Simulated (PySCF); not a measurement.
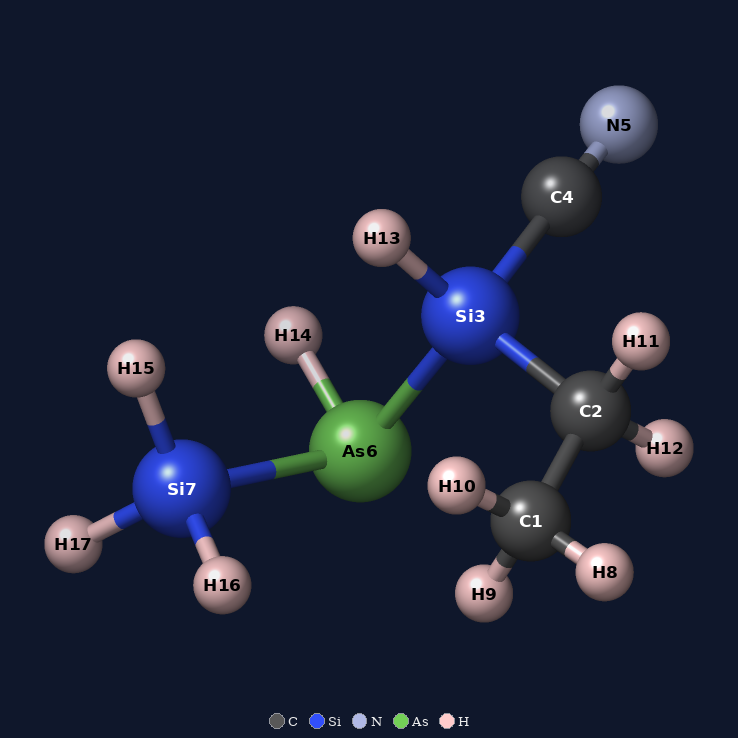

The geometry was computed by an optimisation with PBE0-D3(BJ)/def2-SVP. No frequency run is at hand to confirm it as a minimum. Properties computed with B3LYP/pcJ-1 (pcSseg-1 on As) indirect spin-spin coupling, non-relativistic, gas phase (PySCF 2.14.0). Isotopes: 13C, 1H, 15N, 29Si.

Give the spin–spin coupling constants of these pairs, with the number of bonds between them: Si3/H13, C4/N5, Si7/H15, Si7/H17, Si3/H12, Si3/H11, Si3/N5, Si7/H14, Si3/H15, Si7/H13.

```csv
pair,bonds apart,J (Hz)
"Si3, H13",1,−238.6
"C4, N5",1,−14.0
"Si7, H15",1,−227.3
"Si7, H17",1,−227.0
"Si3, H12",2,8.1
"Si3, H11",2,6.8
"Si3, N5",2,−3.8
"Si7, H14",2,6.9
"Si3, H15",3,−8.3
"Si7, H13",3,−8.6
```

Cost: the PySCF run behind this (17 atoms in its input) took 4.1 min of wall time on one thread (processor not recorded).
